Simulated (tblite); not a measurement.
# Geometry relaxation of C4H4FO3Si

System: C4H4FO3Si, multiplicity 2, SMILES O=C1OCO[C]=C1[SiH2]F.
Method: GFN2-xTB geometry optimisation, gas phase (tblite 0.8.0).

It belongs to a series of runs on one base structure; here: H removed from sp2 C.

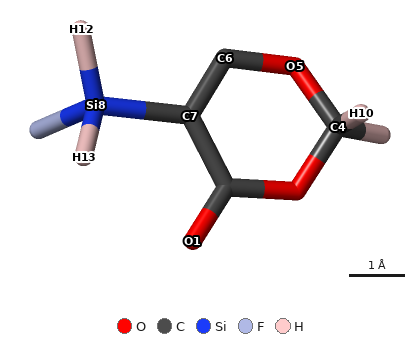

The input geometry (stick view, seen at a tilt; atoms are numbered from 1 in the order of the input). Bond lengths as drawn: C–C 1.34 to 1.48 Å, C–H 1.11 Å, C–O 1.25 to 1.43 Å, C–Si 1.85 Å, F–Si 1.68 Å and H–Si 1.47 Å.

**Input file**
```
{"job": {"kind": "relax", "xc": "GFN2-xTB", "basis": "xTB"}, "charge": 0, "multiplicity": 2}
O      0.437900     2.039000    -0.637900
C     -0.225900     0.989700    -0.463300
O     -1.578900     0.906700    -0.662200
C     -2.295200    -0.118100    -0.024200
O     -1.582400    -1.354100    -0.027000
C     -0.219100    -1.355000     0.196300
C      0.468900    -0.228100    -0.001300
Si     2.287900    -0.200400     0.308300
F      3.055300    -0.464200    -1.165200
H     -2.506300     0.170400     1.023200
H     -3.230100    -0.302500    -0.592900
H      2.690700    -1.227700     1.282900
H      2.692800     1.144700     0.745800
```

The first line tells a small driver script what to run in tblite; the rest is the geometry in Å.

Machine: 1 CPU thread, shared host.

Command:
```bash
OMP_NUM_THREADS=1 python <driver script> task.json out
```

**What the program printed**
```
step      E/eV     max force
  0    -794.97994    3.981
  1    -795.27159    4.272
  2    -795.42679    1.210
  3    -795.47011    0.521
  4    -795.49756    0.345
  5    -795.50731    0.359
  6    -795.52033    0.239
  7    -795.52609    0.214
  8    -795.52994    0.168
  9    -795.53275    0.164
 10    -795.53551    0.145
 11    -795.53780    0.166
 12    -795.53975    0.131
 13    -795.54141    0.123
 14    -795.54310    0.133
 15    -795.54480    0.128
 16    -795.54603    0.103
 17    -795.54671    0.061
 18    -795.54728    0.066
 19    -795.54803    0.090
 20    -795.54907    0.135
 21    -795.55015    0.126
 22    -795.55094    0.072
 23    -795.55143    0.069
 24    -795.55183    0.056
 25    -795.55228    0.070
 26    -795.55270    0.063
 27    -795.55304    0.048
 28    -795.55333    0.037
 29    -795.55355    0.031
 30    -795.55369    0.033
 31    -795.55379    0.033
 32    -795.55390    0.031
 33    -795.55409    0.039
 34    -795.55440    0.050
 35    -795.55483    0.061
 36    -795.55529    0.059
 37    -795.55578    0.056
 38    -795.55632    0.079
 39    -795.55689    0.078
 40    -795.55730    0.053
 41    -795.55750    0.029
 42    -795.55760    0.024
 43    -795.55770    0.028
 44    -795.55781    0.024
 45    -795.55790    0.022
 46    -795.55794    0.018
 47    -795.55798    0.015
 48    -795.55801    0.016
 49    -795.55803    0.010
```

**Trajectory as extended XYZ (Å, eV, eV/Å), 17 of the 50 frames kept, from step=0 to step=49**
```
13
Properties=species:S:1:pos:R:3:forces:R:3 step=0 energy=-794.97994
O     0.4379    2.0390   -0.6379   -2.4210  -3.1490   0.2690
C    -0.2259    0.9897   -0.4633    1.5780   2.4750  -0.2710
O    -1.5789    0.9067   -0.6622    0.7920   0.2230   0.1580
C    -2.2952   -0.1181   -0.0242    0.8250  -0.4700  -0.1460
O    -1.5824   -1.3541   -0.0270    1.1520  -0.7850   0.5160
C    -0.2191   -1.3550    0.1963   -2.9210   1.9090  -1.1380
C     0.4689   -0.2281   -0.0013   -0.3200  -0.7240   0.3550
Si    2.2879   -0.2004    0.3083    1.7740   0.4650  -0.7610
F     3.0553   -0.4642   -1.1652   -0.7640   0.1580   1.5360
H    -2.5063    0.1704    1.0232   -0.0440  -0.0070  -0.1270
H    -3.2301   -0.3025   -0.5929    0.4730   0.1510   0.2460
H     2.6907   -1.2277    1.2829   -0.1110   0.0840  -0.4350
H     2.6928    1.1447    0.7458   -0.0120  -0.3300  -0.2020
13
Properties=species:S:1:pos:R:3:forces:R:3 step=3 energy=-795.47011
O     0.3986    2.0101   -0.6466   -0.4040  -0.2780  -0.1750
C    -0.2075    0.9899   -0.4515    0.3800   0.2580   0.1350
O    -1.5592    0.9056   -0.6538    0.1810  -0.3090   0.1420
C    -2.2697   -0.1265   -0.0308   -0.0590   0.0490   0.0400
O    -1.5818   -1.3816   -0.0108   -0.4240  -0.0500   0.1020
C    -0.2951   -1.2994    0.1579   -0.0850   0.0910  -0.3340
C     0.4748   -0.2352    0.0115   -0.0240   0.0220   0.1870
Si    2.3290   -0.1867    0.2940   -0.1070   0.1260   0.3200
F     3.0348   -0.4608   -1.1196    0.0580  -0.0720   0.0570
H    -2.5049    0.1671    1.0142    0.0910  -0.0910  -0.1370
H    -3.2066   -0.2960   -0.5833    0.2450   0.1230   0.0070
H     2.6876   -1.2236    1.2628    0.0060  -0.0010  -0.2870
H     2.6957    1.1376    0.7384    0.1420   0.1320  -0.0570
13
Properties=species:S:1:pos:R:3:forces:R:3 step=6 energy=-795.52033
O     0.3745    2.0127   -0.6748    0.1200   0.0740  -0.0990
C    -0.1908    0.9885   -0.4310   -0.1520  -0.0410   0.0000
O    -1.5386    0.8782   -0.6428   -0.0740   0.0960  -0.0880
C    -2.2681   -0.1257   -0.0254   -0.0110  -0.0430   0.0130
O    -1.6114   -1.3904   -0.0001    0.2160  -0.0790  -0.0640
C    -0.3173   -1.2955    0.1192   -0.0090  -0.1960  -0.0120
C     0.4699   -0.2360    0.0365   -0.0590  -0.0040   0.1290
Si    2.3236   -0.1707    0.3146    0.0100   0.0740  -0.0670
F     3.0356   -0.4672   -1.0993   -0.0290  -0.0010   0.1640
H    -2.4979    0.1602    1.0097   -0.0430   0.0440   0.2030
H    -3.1885   -0.2796   -0.5892   -0.1080   0.1090  -0.1070
H     2.6908   -1.2305    1.2330    0.0620  -0.1300  -0.0370
H     2.7139    1.1564    0.7317    0.0760   0.0970  -0.0350
13
Properties=species:S:1:pos:R:3:forces:R:3 step=9 energy=-795.53275
O     0.3748    2.0108   -0.6911    0.0160  -0.1630   0.0010
C    -0.1952    0.9907   -0.4271   -0.0420  -0.0460  -0.0450
O    -1.5412    0.8762   -0.6455   -0.0790   0.0340   0.0380
C    -2.2709   -0.1275   -0.0210   -0.0030  -0.0020  -0.0100
O    -1.6074   -1.3980   -0.0050   -0.0380   0.0150  -0.1010
C    -0.3150   -1.3093    0.1078    0.0260   0.1010   0.0430
C     0.4606   -0.2367    0.0564    0.0350   0.0860   0.0410
Si    2.3197   -0.1597    0.3221    0.0070   0.0080   0.1010
F     3.0358   -0.4701   -1.0826    0.0030   0.0030   0.0270
H    -2.4983    0.1601    1.0230    0.0170  -0.0570  -0.0670
H    -3.1917   -0.2642   -0.5992    0.0270   0.0320   0.0760
H     2.6975   -1.2434    1.2185    0.0160   0.0020  -0.0640
H     2.7270    1.1716    0.7260    0.0160  -0.0130  -0.0410
13
Properties=species:S:1:pos:R:3:forces:R:3 step=12 energy=-795.53975
O     0.3799    1.9916   -0.7038   -0.0020   0.0180  -0.0810
C    -0.2060    0.9837   -0.4300    0.0560   0.0330   0.0180
O    -1.5521    0.8814   -0.6424    0.0830  -0.0080   0.0520
C    -2.2723   -0.1301   -0.0205   -0.0020  -0.0040  -0.0260
O    -1.6052   -1.3990   -0.0238   -0.0130   0.1040  -0.0780
C    -0.3128   -1.3049    0.1078   -0.0560   0.0070   0.0560
C     0.4574   -0.2281    0.0759   -0.0210  -0.0280   0.0310
Si    2.3191   -0.1514    0.3370   -0.0280  -0.0090  -0.0080
F     3.0351   -0.4708   -1.0661   -0.0050   0.0130  -0.0200
H    -2.4965    0.1515    1.0246    0.0370  -0.0770  -0.0230
H    -3.1935   -0.2509   -0.5955   -0.0700  -0.0550   0.0420
H     2.7047   -1.2531    1.2020    0.0100  -0.0130   0.0260
H     2.7379    1.1805    0.7170    0.0120   0.0210   0.0110
13
Properties=species:S:1:pos:R:3:forces:R:3 step=15 energy=-795.54480
O     0.3850    1.9793   -0.7273    0.0360   0.0540  -0.0780
C    -0.2058    0.9815   -0.4293    0.0440   0.0290   0.0110
O    -1.5511    0.8866   -0.6327   -0.0260   0.0650  -0.0220
C    -2.2741   -0.1311   -0.0247   -0.0120   0.0360  -0.0110
O    -1.6075   -1.3893   -0.0519    0.0010  -0.1230  -0.0360
C    -0.3185   -1.2991    0.1166   -0.0020  -0.0290   0.0030
C     0.4534   -0.2240    0.0969   -0.0050  -0.0150   0.0390
Si    2.3163   -0.1464    0.3480    0.0490  -0.0110  -0.0310
F     3.0329   -0.4688   -1.0559   -0.0370   0.0250  -0.0160
H    -2.4894    0.1326    1.0237    0.0100  -0.0150   0.0830
H    -3.2048   -0.2483   -0.5856   -0.0280  -0.0050  -0.0160
H     2.7115   -1.2615    1.1930   -0.0090   0.0230   0.0500
H     2.7477    1.1889    0.7115   -0.0210  -0.0340   0.0240
13
Properties=species:S:1:pos:R:3:forces:R:3 step=18 energy=-795.54728
O     0.3908    1.9772   -0.7444    0.0030  -0.0500  -0.0250
C    -0.2015    0.9848   -0.4295   -0.0250   0.0020  -0.0210
O    -1.5515    0.8941   -0.6285   -0.0030  -0.0210   0.0290
C    -2.2755   -0.1293   -0.0271    0.0190  -0.0280   0.0280
O    -1.6080   -1.3921   -0.0680    0.0010   0.0240   0.0120
C    -0.3214   -1.2986    0.1216    0.0150   0.0160  -0.0570
C     0.4510   -0.2229    0.1081   -0.0120   0.0300   0.0050
Si    2.3181   -0.1471    0.3501   -0.0250  -0.0160   0.0090
F     3.0283   -0.4651   -1.0567   -0.0280   0.0120  -0.0330
H    -2.4841    0.1215    1.0288    0.0240  -0.0170  -0.0080
H    -3.2121   -0.2486   -0.5815    0.0490   0.0440  -0.0030
H     2.7131   -1.2614    1.1966   -0.0050   0.0250   0.0370
H     2.7485    1.1881    0.7128   -0.0150  -0.0220   0.0270
13
Properties=species:S:1:pos:R:3:forces:R:3 step=21 energy=-795.55015
O     0.3987    1.9669   -0.7725   -0.0400  -0.0440  -0.0130
C    -0.2018    0.9874   -0.4330   -0.0110  -0.0300   0.0010
O    -1.5538    0.8998   -0.6188    0.0500  -0.0270   0.0290
C    -2.2726   -0.1322   -0.0233    0.0240  -0.0050   0.0070
O    -1.6076   -1.3957   -0.0830    0.0430   0.1180  -0.0060
C    -0.3214   -1.2958    0.1121    0.0200  -0.0090  -0.0170
C     0.4456   -0.2160    0.1227    0.0030  -0.0280  -0.0540
Si    2.3164   -0.1508    0.3527   -0.0680   0.0160  -0.0090
F     3.0145   -0.4576   -1.0634   -0.0390  -0.0040   0.0220
H    -2.4727    0.1060    1.0368    0.0110  -0.0120  -0.0160
H    -3.2089   -0.2376   -0.5791    0.0030   0.0120   0.0210
H     2.7134   -1.2551    1.2098    0.0010  -0.0060   0.0080
H     2.7458    1.1812    0.7214    0.0050   0.0200   0.0260
13
Properties=species:S:1:pos:R:3:forces:R:3 step=24 energy=-795.55183
O     0.4011    1.9543   -0.7953    0.0000   0.0120  -0.0090
C    -0.2027    0.9845   -0.4354    0.0240  -0.0120  -0.0160
O    -1.5528    0.9036   -0.6094   -0.0180   0.0300  -0.0070
C    -2.2694   -0.1329   -0.0211   -0.0040   0.0320   0.0030
O    -1.6042   -1.3892   -0.0989   -0.0050  -0.0470  -0.0210
C    -0.3195   -1.2948    0.1062    0.0040  -0.0290  -0.0070
C     0.4433   -0.2136    0.1301    0.0270  -0.0290  -0.0400
Si    2.3102   -0.1496    0.3574    0.0320   0.0220   0.0290
F     3.0013   -0.4536   -1.0623   -0.0290  -0.0110   0.0160
H    -2.4639    0.0927    1.0415   -0.0010   0.0140   0.0270
H    -3.2086   -0.2286   -0.5735   -0.0080  -0.0050   0.0200
H     2.7145   -1.2529    1.2153   -0.0160   0.0140  -0.0150
H     2.7463    1.1806    0.7279   -0.0070   0.0120   0.0210
13
Properties=species:S:1:pos:R:3:forces:R:3 step=28 energy=-795.55333
O     0.4031    1.9474   -0.8129    0.0360  -0.0010   0.0080
C    -0.1990    0.9804   -0.4427   -0.0130   0.0030  -0.0240
O    -1.5524    0.9095   -0.6019    0.0080  -0.0170   0.0080
C    -2.2662   -0.1299   -0.0169    0.0000  -0.0350   0.0070
O    -1.6026   -1.3893   -0.1112   -0.0200   0.0150   0.0070
C    -0.3173   -1.3003    0.0960   -0.0180   0.0160  -0.0210
C     0.4462   -0.2193    0.1214   -0.0200   0.0090  -0.0140
Si    2.3096   -0.1449    0.3644   -0.0110   0.0040  -0.0090
F     2.9840   -0.4531   -1.0611    0.0260  -0.0040  -0.0010
H    -2.4559    0.0869    1.0495    0.0200   0.0000  -0.0090
H    -3.2082   -0.2226   -0.5647   -0.0150   0.0000   0.0200
H     2.7110   -1.2474    1.2209    0.0060  -0.0190   0.0140
H     2.7434    1.1832    0.7414   -0.0010   0.0290   0.0140
13
Properties=species:S:1:pos:R:3:forces:R:3 step=31 energy=-795.55379
O     0.4073    1.9453   -0.8164   -0.0080  -0.0100  -0.0030
C    -0.1985    0.9798   -0.4475    0.0030  -0.0010   0.0110
O    -1.5523    0.9101   -0.5998   -0.0010  -0.0020  -0.0190
C    -2.2656   -0.1318   -0.0152   -0.0010   0.0180  -0.0020
O    -1.6050   -1.3896   -0.1142    0.0070   0.0020  -0.0010
C    -0.3187   -1.3006    0.0910    0.0020  -0.0040  -0.0080
C     0.4456   -0.2202    0.1168   -0.0020  -0.0030  -0.0040
Si    2.3094   -0.1428    0.3661   -0.0140  -0.0030  -0.0070
F     2.9826   -0.4536   -1.0600    0.0270   0.0070   0.0170
H    -2.4514    0.0858    1.0514    0.0160  -0.0050   0.0080
H    -3.2102   -0.2213   -0.5594   -0.0110   0.0040   0.0150
H     2.7103   -1.2475    1.2230   -0.0030   0.0100  -0.0050
H     2.7421    1.1870    0.7466   -0.0150  -0.0140  -0.0030
13
Properties=species:S:1:pos:R:3:forces:R:3 step=34 energy=-795.55440
O     0.4125    1.9382   -0.8259   -0.0310   0.0210  -0.0080
C    -0.1984    0.9779   -0.4519   -0.0050  -0.0050  -0.0060
O    -1.5527    0.9108   -0.6008   -0.0280   0.0180  -0.0200
C    -2.2651   -0.1305   -0.0133    0.0030   0.0200   0.0060
O    -1.6067   -1.3879   -0.1222   -0.0200  -0.0370  -0.0220
C    -0.3207   -1.3016    0.0817    0.0070  -0.0260   0.0010
C     0.4432   -0.2216    0.1121    0.0220  -0.0200   0.0230
Si    2.3046   -0.1404    0.3679    0.0440  -0.0130   0.0210
F     2.9882   -0.4517   -1.0529    0.0230   0.0120   0.0040
H    -2.4388    0.0804    1.0565    0.0120   0.0200   0.0140
H    -3.2169   -0.2167   -0.5463    0.0190   0.0150   0.0090
H     2.7094   -1.2457    1.2243   -0.0190   0.0270  -0.0110
H     2.7368    1.1893    0.7530   -0.0280  -0.0300  -0.0100
13
Properties=species:S:1:pos:R:3:forces:R:3 step=37 energy=-795.55578
O     0.4167    1.9294   -0.8409   -0.0480   0.0270  -0.0030
C    -0.1986    0.9735   -0.4631   -0.0200  -0.0230  -0.0260
O    -1.5553    0.9111   -0.6089    0.0070  -0.0160   0.0320
C    -2.2620   -0.1253   -0.0064    0.0170  -0.0360   0.0110
O    -1.6132   -1.3889   -0.1350   -0.0050   0.0180  -0.0400
C    -0.3247   -1.3092    0.0567   -0.0100  -0.0070   0.0220
C     0.4409   -0.2302    0.0965   -0.0030  -0.0100   0.0100
Si    2.2992   -0.1391    0.3692    0.0180  -0.0140  -0.0060
F     3.0088   -0.4456   -1.0388    0.0200   0.0140  -0.0170
H    -2.4076    0.0776    1.0697    0.0180   0.0430  -0.0130
H    -3.2270   -0.2052   -0.5158    0.0240   0.0220   0.0030
H     2.7023   -1.2360    1.2305   -0.0040  -0.0440   0.0350
H     2.7160    1.1884    0.7685   -0.0140   0.0280  -0.0070
13
Properties=species:S:1:pos:R:3:forces:R:3 step=40 energy=-795.55730
O     0.4118    1.9241   -0.8558   -0.0110  -0.0150  -0.0060
C    -0.2009    0.9664   -0.4774    0.0080   0.0090   0.0120
O    -1.5576    0.9095   -0.6132    0.0190  -0.0180   0.0190
C    -2.2568   -0.1239    0.0015   -0.0060  -0.0120  -0.0040
O    -1.6204   -1.3884   -0.1540    0.0240   0.0160   0.0100
C    -0.3295   -1.3177    0.0364    0.0020   0.0210   0.0090
C     0.4392   -0.2403    0.0822   -0.0050   0.0160  -0.0350
Si    2.2972   -0.1411    0.3698   -0.0290  -0.0070  -0.0020
F     3.0337   -0.4366   -1.0270   -0.0040   0.0140   0.0080
H    -2.3734    0.0815    1.0809    0.0180  -0.0050  -0.0090
H    -3.2333   -0.1907   -0.4846   -0.0130   0.0060  -0.0050
H     2.6939   -1.2321    1.2417    0.0010  -0.0490   0.0200
H     2.6918    1.1898    0.7817   -0.0050   0.0240  -0.0170
13
Properties=species:S:1:pos:R:3:forces:R:3 step=43 energy=-795.55770
O     0.4113    1.9203   -0.8639    0.0060   0.0150  -0.0090
C    -0.2011    0.9650   -0.4800    0.0010   0.0110  -0.0060
O    -1.5575    0.9093   -0.6113   -0.0120   0.0140  -0.0080
C    -2.2561   -0.1244    0.0029    0.0030   0.0070   0.0010
O    -1.6206   -1.3870   -0.1609   -0.0060  -0.0160   0.0160
C    -0.3302   -1.3174    0.0328    0.0090  -0.0030  -0.0030
C     0.4387   -0.2408    0.0788    0.0130   0.0000  -0.0010
Si    2.2949   -0.1414    0.3728    0.0160  -0.0080   0.0220
F     3.0369   -0.4330   -1.0221   -0.0060   0.0090   0.0090
H    -2.3634    0.0790    1.0833    0.0010  -0.0120   0.0060
H    -3.2365   -0.1860   -0.4770    0.0050  -0.0020  -0.0010
H     2.6924   -1.2360    1.2443   -0.0160  -0.0030  -0.0090
H     2.6869    1.1928    0.7826   -0.0140  -0.0120  -0.0170
13
Properties=species:S:1:pos:R:3:forces:R:3 step=46 energy=-795.55794
O     0.4105    1.9212   -0.8680    0.0020   0.0110  -0.0010
C    -0.2009    0.9658   -0.4829    0.0000  -0.0050  -0.0170
O    -1.5581    0.9094   -0.6124    0.0040   0.0030  -0.0010
C    -2.2549   -0.1240    0.0044    0.0100   0.0010   0.0050
O    -1.6210   -1.3882   -0.1605    0.0020   0.0080  -0.0010
C    -0.3298   -1.3180    0.0286    0.0010  -0.0020   0.0000
C     0.4398   -0.2417    0.0728   -0.0080   0.0040   0.0090
Si    2.2946   -0.1436    0.3757   -0.0050   0.0010  -0.0050
F     3.0410   -0.4289   -1.0178    0.0040  -0.0020   0.0020
H    -2.3554    0.0780    1.0857   -0.0110  -0.0040   0.0050
H    -3.2375   -0.1833   -0.4715    0.0130  -0.0100   0.0070
H     2.6880   -1.2394    1.2466   -0.0100  -0.0050  -0.0040
H     2.6793    1.1930    0.7815   -0.0020   0.0000   0.0020
13
Properties=species:S:1:pos:R:3:forces:R:3 step=49 energy=-795.55803
O     0.4104    1.9223   -0.8697   -0.0020  -0.0080  -0.0050
C    -0.2005    0.9659   -0.4860    0.0020   0.0050   0.0080
O    -1.5580    0.9099   -0.6129    0.0020  -0.0040   0.0040
C    -2.2533   -0.1236    0.0057   -0.0020  -0.0020   0.0020
O    -1.6208   -1.3878   -0.1608    0.0060   0.0000  -0.0030
C    -0.3294   -1.3184    0.0270    0.0020   0.0070   0.0020
C     0.4394   -0.2416    0.0713    0.0000   0.0070  -0.0050
Si    2.2938   -0.1442    0.3762   -0.0070   0.0030  -0.0060
F     3.0432   -0.4278   -1.0159    0.0040  -0.0050   0.0000
H    -2.3536    0.0773    1.0873    0.0000   0.0040   0.0000
H    -3.2365   -0.1836   -0.4684    0.0000  -0.0050   0.0000
H     2.6849   -1.2410    1.2468   -0.0080  -0.0040  -0.0040
H     2.6761    1.1930    0.7817    0.0020   0.0020   0.0060
```

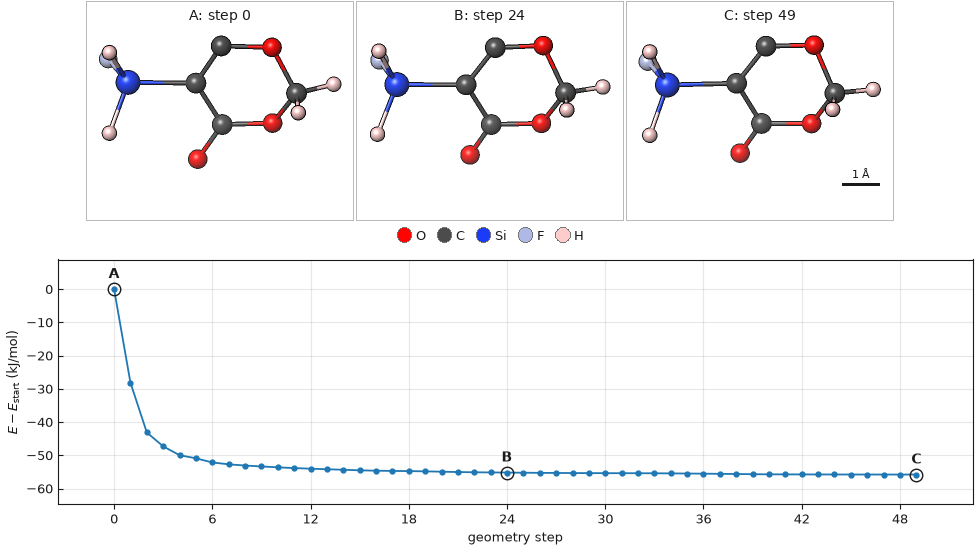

Frames of the relaxation (ball-and-stick view, seen at a tilt) above the curves, on which the letters mark them (steps are counted from 0).

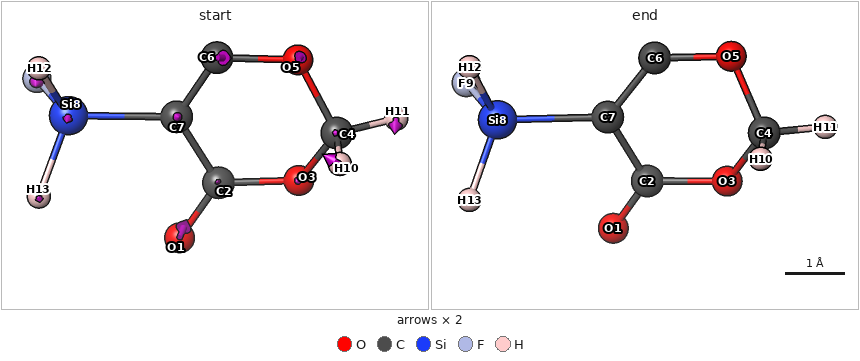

Before (left) and after (right) the relaxation, at one scale (ball-and-stick view, seen at a tilt). The pink arrows give the displacements, magnified 2 times. O1 moves most after the best rigid fit: 0.26 Å. Largest moves by element: O 0.26 Å, C 0.21 Å, H 0.19 Å, F 0.16 Å, Si 0.09 Å. Distances before and after: Si8–F9 1.682 → 1.606 Å, O5–C6 1.381 → 1.307 Å, O1–C2 1.254 → 1.198 Å, C7–Si8 1.845 → 1.882 Å. Among the angles that change: O5–C6–C7 119.0° → 128.5°, C6–C7–Si8 119.7° → 128.3°, C4–O5–C6 119.6° → 112.0°. Over 49 geometry steps the energy falls by 55.8 kJ/mol. Largest force component: 3.1 eV/Å at the start, 0.008 eV/Å at the end. (Atoms are counted from 1 in the order of the input.)

**Summary**

- outcome: converged
- total energy: −795.5580 eV
- peak memory: 0.18 GiB

Run time: the GFN2-xTB geometry optimisation behind this (13 atoms in its input) took 0.25 s of wall time on one thread of Arm Neoverse V2. The machine was shared with other jobs, which can slow a run.
